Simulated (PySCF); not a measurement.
# Ways to converge the SCF of SrMg

The same problem is solved with other solver options, one edit a run.

The runs use PySCF 2.14.0; each script names its method and basis.

3 further runs of the same task are left out: 1 for a known fault of the program, 2 that didn't finish.

### 1 The system as given

SrMg: 2 atoms, charge 0, spin multiplicity 1.

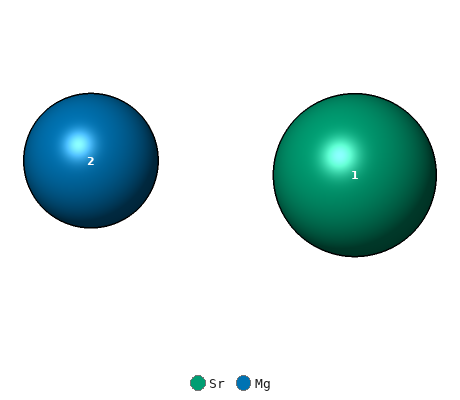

Start geometry, drawn with strontium teal, magnesium blue; atoms are numbered from 1 in the order of the file.

### 2 The run that the others are compared with

File input.py:

```python
from pyscf import gto, scf, mcscf

mol = gto.M(
    atom='Sr 0 0 0; Mg 0 0 3.065',
    basis='cc-pvdz-dk',
    charge=0,
    spin=0,
    symmetry=True,
    verbose=4,
)
mf = scf.RHF(mol)
mf = mf.sfx2c1e()
mf.kernel()
mc = mcscf.CASCI(mf, 6, 8)
mc.kernel()
mc.analyze()
mf.dip_moment()
print('orbital energies (hartree):', mf.mo_energy[..., max(0, mol.nelec[1]-3):mol.nelec[0]+3].round(4))
```

Run with:

```console
> OMP_NUM_THREADS=1 python input.py
```

Its log is not repeated here.

In short: E(SCF) = -3377.144780 Eh, 9 cycles, E(CAS) − E(SCF) = -0.00650 Eh, μ = 1.80 D (of the SCF density).

The bond length is a typed value, not an optimised one.

### 3 Smearing width 0.001 hartree

Variant 1 changes smearing width: none → 0.001 hartree; step after the SCF: casci → none.

Edit input.py of step 2 so:

```diff
@@ -1,2 +1,2 @@
-from pyscf import gto, scf, mcscf
+from pyscf import gto, scf
 
@@ -12,6 +12,4 @@
 mf = mf.sfx2c1e()
+mf = scf.addons.smearing_(mf, sigma=0.001, method='fermi')
 mf.kernel()
-mc = mcscf.CASCI(mf, 6, 8)
-mc.kernel()
-mc.analyze()
 mf.dip_moment()
```

Run with:

```console
> OMP_NUM_THREADS=1 python input.py
```

Standard output:

```text
PySCF version 2.14.0

[INPUT] verbose = 4
[INPUT] num. atoms = 2
[INPUT] num. electrons = 50
[INPUT] charge = 0
[INPUT] spin (= nelec alpha-beta = 2S) = 0
[INPUT] symmetry True subgroup None
[INPUT] Mole.unit = angstrom
[INPUT] Symbol           X                Y                Z      unit          X                Y                Z       unit  Magmom
[INPUT]  1 Sr     0.000000000000   0.000000000000   0.000000000000 AA    0.000000000000   0.000000000000   0.000000000000 Bohr   0.0
[INPUT]  2 Mg     0.000000000000   0.000000000000   3.065000000000 AA    0.000000000000   0.000000000000   5.792010571792 Bohr   0.0

nuclear repulsion = 78.7291380683589
point group symmetry = Coov
symmetry origin: [0.         0.         1.39008254]
symmetry axis x: [1. 0. 0.]
symmetry axis y: [0. 1. 0.]
symmetry axis z: [0. 0. 1.]
num. orbitals of irrep A1 = 22
num. orbitals of irrep E1x = 12
num. orbitals of irrep E1y = 12
num. orbitals of irrep E2x = 4
num. orbitals of irrep E2y = 4
number of shells = 11
number of NR pGTOs = 167
number of NR cGTOs = 54
basis = cc-pvdz-dk
ecp = {}

******** <class 'pyscf.scf.smearing.SmearingsfX2C1eSymAdaptedRHF'> ********
method = SmearingsfX2C1eSymAdaptedRHF
initial guess = minao
damping factor = 0
level_shift factor = 0
DIIS = <class 'pyscf.scf.diis.CDIIS'>
diis_start_cycle = 1
diis_space = 8
diis_damp = 0
SCF conv_tol = 1e-09
SCF conv_tol_grad = None
SCF max_cycles = 50
direct_scf = True
direct_scf_tol = 1e-13

******** <class 'pyscf.x2c.sfx2c1e.SpinFreeX2CHelper'> ********
approx = 1e
xuncontract = 1
Freeze 0 electrons in irreps []
    50 free electrons in irreps A1 E1x E1y E2x E2y
Set gradient conv threshold to 3.16228e-05
Initial guess from minao.
init E= -3377.35625208498
    sigma = 0.001  Optimized mu = -0.0578123876346  entropy = -0
    Total E(T) = -3377.1407514073  Free energy = -3377.1407514073  E0 = -3377.1407514073
cycle= 1 E= -3377.1407514073  delta_E= 0.216  |g|= 0.0621  |ddm|= 1.08
    sigma = 0.001  Optimized mu = -0.0466006112277  entropy = -0
    Total E(T) = -3377.14427828411  Free energy = -3377.14427828411  E0 = -3377.14427828411
cycle= 2 E= -3377.14427828411  delta_E= -0.00353  |g|= 0.0294  |ddm|= 0.397
    sigma = 0.001  Optimized mu = -0.0344775018926  entropy = -0
    Total E(T) = -3377.14463739306  Free energy = -3377.14463739306  E0 = -3377.14463739306
cycle= 3 E= -3377.14463739306  delta_E= -0.000359  |g|= 0.00561  |ddm|= 0.12
    sigma = 0.001  Optimized mu = -0.0304594307149  entropy = 1.80798315078e-15
    Total E(T) = -3377.14476896153  Free energy = -3377.14476896153  E0 = -3377.14476896153
cycle= 4 E= -3377.14476896153  delta_E= -0.000132  |g|= 0.00145  |ddm|= 0.122
    sigma = 0.001  Optimized mu = -0.0305149246741  entropy = 1.92184980519e-15
    Total E(T) = -3377.14477844293  Free energy = -3377.14477844293  E0 = -3377.14477844293
cycle= 5 E= -3377.14477844293  delta_E= -9.48e-06  |g|= 0.000333  |ddm|= 0.0486
    sigma = 0.001  Optimized mu = -0.0304797631821  entropy = 2.04759283082e-15
    Total E(T) = -3377.14477968718  Free energy = -3377.14477968718  E0 = -3377.14477968718
cycle= 6 E= -3377.14477968718  delta_E= -1.24e-06  |g|= 0.00015  |ddm|= 0.0149
    sigma = 0.001  Optimized mu = -0.0304072535496  entropy = 2.16643533316e-15
    Total E(T) = -3377.14477990541  Free energy = -3377.14477990541  E0 = -3377.14477990541
cycle= 7 E= -3377.14477990541  delta_E= -2.18e-07  |g|= 3.95e-05  |ddm|= 0.00649
    sigma = 0.001  Optimized mu = -0.0303885921712  entropy = 2.18959369939e-15
    Total E(T) = -3377.14477991842  Free energy = -3377.14477991842  E0 = -3377.14477991842
cycle= 8 E= -3377.14477991842  delta_E= -1.3e-08  |g|= 5.94e-06  |ddm|= 0.00234
    sigma = 0.001  Optimized mu = -0.0303893093531  entropy = 2.1890662315e-15
    Total E(T) = -3377.14477991862  Free energy = -3377.14477991862  E0 = -3377.14477991862
cycle= 9 E= -3377.14477991862  delta_E= -2.02e-10  |g|= 7.52e-07  |ddm|= 0.000416
    sigma = 0.001  Optimized mu = -0.0303894906427  entropy = 2.18896099305e-15
    Total E(T) = -3377.14477991863  Free energy = -3377.14477991863  E0 = -3377.14477991863
Extra cycle  E= -3377.14477991863  delta_E= -5e-12  |g|= 2.78e-07  |ddm|= 6.16e-05
converged SCF energy = -3377.14477991863
Dipole moment(X, Y, Z, Debye): -0.00000,  0.00000,  1.79550
orbital energies (hartree): [-1.0908 -0.3032 -0.1574  0.0084  0.0084  0.0235]
```

Run time: 1.8 s. Hardware: 1 thread of Intel Xeon Platinum 8488C, shared host.

Outcome: E(SCF) = -3377.144780 Eh (no change), 9 cycles, μ = 1.80 D.

The energy is that at the smeared occupations, without the entropy term.

### 4 Smearing width 0.005 hartree

Variant 2 changes smearing width: none → 0.005 hartree; step after the SCF: casci → none.

Edit input.py of step 2 so:

```diff
@@ -1,2 +1,2 @@
-from pyscf import gto, scf, mcscf
+from pyscf import gto, scf
 
@@ -12,6 +12,4 @@
 mf = mf.sfx2c1e()
+mf = scf.addons.smearing_(mf, sigma=0.005, method='fermi')
 mf.kernel()
-mc = mcscf.CASCI(mf, 6, 8)
-mc.kernel()
-mc.analyze()
 mf.dip_moment()
```

Run with:

```console
> OMP_NUM_THREADS=1 python input.py
```

Standard output:

```text
[... 52 set-up lines left out, the same as in an earlier log ...]
init E= -3377.35625208498
    sigma = 0.005  Optimized mu = -0.0543761624295  entropy = 0.000314741969085
    Total E(T) = -3377.14074945996  Free energy = -3377.14075103367  E0 = -3377.14075024681
cycle= 1 E= -3377.14074945996  delta_E= 0.216  |g|= 0.0621  |ddm|= 1.08
    sigma = 0.005  Optimized mu = -0.0830990887713  entropy = 1.00165233994e-05
    Total E(T) = -3377.1442782479  Free energy = -3377.14427829798  E0 = -3377.14427827294
cycle= 2 E= -3377.1442782479  delta_E= -0.00353  |g|= 0.0294  |ddm|= 0.397
    sigma = 0.005  Optimized mu = -0.0781517596926  entropy = 6.46425748856e-06
    Total E(T) = -3377.14463736622  Free energy = -3377.14463739854  E0 = -3377.14463738238
cycle= 3 E= -3377.14463736622  delta_E= -0.000359  |g|= 0.00561  |ddm|= 0.12
    sigma = 0.005  Optimized mu = -0.0762000918974  entropy = 6.29437606708e-06
    Total E(T) = -3377.14476893218  Free energy = -3377.14476896365  E0 = -3377.14476894791
cycle= 4 E= -3377.14476893218  delta_E= -0.000132  |g|= 0.00145  |ddm|= 0.122
    sigma = 0.005  Optimized mu = -0.0762764662989  entropy = 6.3542418242e-06
    Total E(T) = -3377.14477841298  Free energy = -3377.14477844476  E0 = -3377.14477842887
cycle= 5 E= -3377.14477841298  delta_E= -9.48e-06  |g|= 0.000333  |ddm|= 0.0486
    sigma = 0.005  Optimized mu = -0.0762915247809  entropy = 6.37353276323e-06
    Total E(T) = -3377.14477965711  Free energy = -3377.14477968898  E0 = -3377.14477967305
cycle= 6 E= -3377.14477965711  delta_E= -1.24e-06  |g|= 0.00015  |ddm|= 0.0149
    sigma = 0.005  Optimized mu = -0.0762856762566  entropy = 6.36310525021e-06
    Total E(T) = -3377.1447798754  Free energy = -3377.14477990721  E0 = -3377.14477989131
cycle= 7 E= -3377.1447798754  delta_E= -2.18e-07  |g|= 3.95e-05  |ddm|= 0.00649
    sigma = 0.005  Optimized mu = -0.0762792037929  entropy = 6.36147370292e-06
    Total E(T) = -3377.14477988842  Free energy = -3377.14477992023  E0 = -3377.14477990432
cycle= 8 E= -3377.14477988842  delta_E= -1.3e-08  |g|= 5.94e-06  |ddm|= 0.00234
    sigma = 0.005  Optimized mu = -0.0762796866521  entropy = 6.36143363623e-06
    Total E(T) = -3377.14477988862  Free energy = -3377.14477992043  E0 = -3377.14477990453
cycle= 9 E= -3377.14477988862  delta_E= -2.02e-10  |g|= 7.52e-07  |ddm|= 0.000416
    sigma = 0.005  Optimized mu = -0.0762797858884  entropy = 6.36147352995e-06
    Total E(T) = -3377.14477988862  Free energy = -3377.14477992043  E0 = -3377.14477990453
Extra cycle  E= -3377.14477988862  delta_E=    0  |g|= 2.78e-07  |ddm|= 6.16e-05
converged SCF energy = -3377.14477988862
Dipole moment(X, Y, Z, Debye): -0.00000,  0.00000,  1.79550
orbital energies (hartree): [-1.0908 -0.3032 -0.1574  0.0084  0.0084  0.0235]
```

It took 1.8 s on 1 thread of Intel Xeon Platinum 8488C, shared host.

This run: E(SCF) = -3377.144780 Eh (no change), 9 cycles, μ = 1.80 D.

The energy is that at the smeared occupations, without the entropy term.

(Part 1 of 4 ends here.)
